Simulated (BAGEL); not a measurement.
# AsH2 (SMILES [AsH2]) at UHF/STO-3G (density fitting with cc-pvqz-jkfit)

Aim: the energy change on altering one bond length of AsH2 at UHF/STO-3G (density fitting with cc-pvqz-jkfit), from 2 runs. 

The calculation is run with BAGEL 1.2.2.

7 further runs of the same task are left out: 7 set aside as unsound or not needed.

### Step 1. Starting point

AsH2 has 3 atoms, charge 0, and is taken as a doublet. SMILES: `[AsH2]`. Geometry: relaxed at PBE0-D4/def2-TZVP.

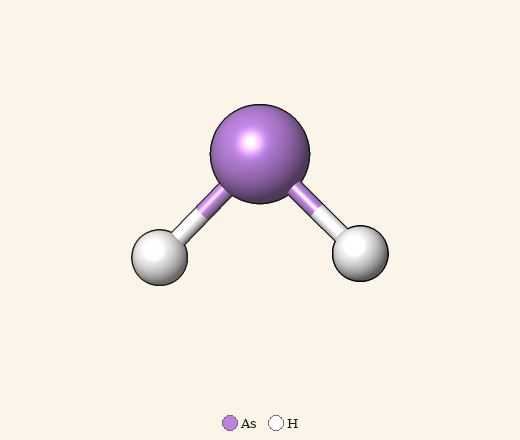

Viewed from a chosen angle; arsenic purple, hydrogen white.

### Step 2. A single-point energy at UHF/STO-3G (density fitting with cc-pvqz-jkfit)

calc.json

```json
{ "bagel": [

{
  "title": "molecule",
  "basis": "sto-3g",
  "df_basis": "cc-pvqz-jkfit",
  "angstrom": true,
  "geometry": [
    { "atom": "As", "xyz": [   -0.573310,    0.327430,   -0.274790 ] },
    { "atom": "H", "xyz": [    0.680410,    0.795730,    0.459110 ] },
    { "atom": "H", "xyz": [   -0.107090,   -1.123160,   -0.184320 ] }
  ]
},
{
  "title": "uhf",
  "nopen": 1
},
{
  "title": "print",
  "file": "orbitals.molden",
  "orbitals": true
}

]}
```

Run with:

```
$ BAGEL_NUM_THREADS=1 BAGEL calc.json > calc.out
```

What it wrote:

```text
* using 1 threads per process

  ===============================================================
  ===============================================================

  *** Geometry ***

  { "atom" : "As", "xyz" : [     -1.083399,      0.618753,     -0.519278 ] },
  { "atom" : "H", "xyz" : [      1.285789,      1.503712,      0.867592 ] },
  { "atom" : "H", "xyz" : [     -0.202371,     -2.122465,     -0.348314 ] },

  Number of auxiliary basis functions:      320

  Since a DF basis is specified, we compute 2- and 3-index integrals:
    o Being stored without compression. Storage requirement is 0.001 GB

  Number of basis functions:       20
  Number of electrons      :       35

    * METHOD: MOLECULE                             0.07

  *** Open-shell HF ***

  === Nuclear Repulsion ===
    23.1255172397

      * DIIS with orbital gradients will be used.

  === UHF iteration (sto-3g) ===
      0      -2210.39860573          0.00775208           0.01
      1      -2210.40246406          0.00099606           0.01
      2      -2210.40282492          0.00029056           0.01
      3      -2210.40299237          0.00002536           0.01
      4      -2210.40304596          0.00001131           0.01
      5      -2210.40307777          0.00000551           0.01
      6      -2210.40308848          0.00000101           0.01
      7      -2210.40308870          0.00000010           0.01
      8      -2210.40308870          0.00000001           0.01
      9      -2210.40308870          0.00000000           0.01
    * SCF iteration converged.

    * S^2 (UHF) is 0.7586

    * Permanent dipole moment:
           (   -0.250702,     0.143176,    -0.120162) a.u.

    * METHOD: UHF                                  0.19

    * METHOD: PRINT                                0.00

  ===============================================================
```

It took 0.77 s on 1 thread of AMD EPYC 7R43 (Zen 3), shared host; peak memory 0.14 GiB.

### Step 3. The distorted shape

input.json

```json
{ "bagel" : [

{
  "title" : "molecule",
  "basis" : "sto-3g",
  "df_basis" : "cc-pvqz-jkfit",
  "angstrom" : true,
  "geometry" : [
    { "atom" : "As", "xyz" : [      -1.576269,      -0.047204,      -0.861900 ] },
    { "atom" : "H", "xyz" : [       0.680410,       0.795730,       0.459110 ] },
    { "atom" : "H", "xyz" : [      -1.110049,      -1.497794,      -0.771430 ] }
  ]
},

{
  "title" : "uhf",
  "nopen" : 1
},

{
  "title" : "print",
  "file" : "orbitals.molden",
  "orbitals" : true
}

]}
```

Run with:

```
$ BAGEL_NUM_THREADS=1 BAGEL input.json > input.out
```

What it wrote:

```text
* using 1 threads per process

  ===============================================================
  ===============================================================

  *** Geometry ***

  { "atom" : "As", "xyz" : [     -2.978717,     -0.089203,     -1.628755 ] },
  { "atom" : "H", "xyz" : [      1.285789,      1.503712,      0.867592 ] },
  { "atom" : "H", "xyz" : [     -2.097689,     -2.830420,     -1.457791 ] },

  Number of auxiliary basis functions:      320

  Since a DF basis is specified, we compute 2- and 3-index integrals:
    o Being stored without compression. Storage requirement is 0.001 GB

  Number of basis functions:       20
  Number of electrons      :       35

    * METHOD: MOLECULE                             0.07

  *** Open-shell HF ***

  === Nuclear Repulsion ===
    17.9645308835

      * DIIS with orbital gradients will be used.

  === UHF iteration (sto-3g) ===
      0      -2210.12912103          0.02333166           0.01
      1      -2210.15149747          0.01780687           0.01
      2      -2210.16490391          0.01064787           0.01
      3      -2210.17834886          0.00041326           0.01
      4      -2210.21148062          0.00074697           0.01
      5      -2210.21936829          0.00081928           0.01
      6      -2210.20976440          0.00102456           0.01
      7      -2210.20568144          0.00083085           0.01
      8      -2210.23637937          0.00083768           0.01
      9      -2210.23774364          0.00091230           0.01
     10      -2210.23470357          0.00103673           0.01
     11      -2210.24537022          0.00106451           0.01
     12      -2210.24415028          0.00107424           0.01
     13      -2210.21836290          0.00131308           0.01
     14      -2210.24676469          0.00132692           0.01
     15      -2210.22430997          0.00138421           0.01
     16      -2210.25347942          0.00136141           0.01
     17      -2210.24612082          0.00132934           0.01
     18      -2210.26858476          0.00155566           0.01
     19      -2210.24413466          0.00176902           0.01
     20      -2210.26754659          0.00141355           0.02
     21      -2210.25486167          0.00156767           0.01
     22      -2210.26731928          0.00143121           0.01
     23      -2210.29146268          0.00095090           0.01
     24      -2210.29334302          0.00026143           0.01
     25      -2210.29359849          0.00013349           0.02
     26      -2210.29368324          0.00003667           0.01
     27      -2210.29368079          0.00003949           0.01
     28      -2210.29368843          0.00000244           0.01
     29      -2210.29368844          0.00000038           0.01
     30      -2210.29368845          0.00000013           0.01
     31      -2210.29368845          0.00000005           0.01
     32      -2210.29368845          0.00000002           0.01
     33      -2210.29368845          0.00000000           0.01
    * SCF iteration converged.

    * S^2 (UHF) is 1.7042

    * Permanent dipole moment:
           (   -0.056176,     0.256562,    -0.001718) a.u.

    * METHOD: UHF                                  0.49

    * METHOD: PRINT                                0.00

  ===============================================================
```

Run time: 1 s. Hardware: 1 thread of AMD EPYC 7R43 (Zen 3), shared host; peak memory 0.14 GiB.

### Step 4. Summary of results

Level: UHF/STO-3G (density fitting with cc-pvqz-jkfit).

| quantity | value |
| --- | --- |
| first shape: total energy | -2210.40309 Eh |
| first shape: dipole moment | 0.79 D |
| first shape: ⟨S²⟩ | 0.759 |
| distorted shape: total energy | -2210.29369 Eh |
| distorted shape: dipole moment | 0.67 D |
| distorted shape: ⟨S²⟩ | 1.704 |
| energy change with the As1–H2 bond stretched from 1.526 to 2.747 Å | 2.977 eV |

**Reading.** With the As1–H2 bond stretched from 1.526 to 2.747 Å the energy rises by 2.98 eV (287 kJ/mol). The first shape isn't relaxed at this level, so the change isn't measured from a minimum. The minimal basis adds a large error of its own. ⟨S²⟩ (distorted shape) is 1.70 where a pure doublet has 0.75: the reference is spin-contaminated.
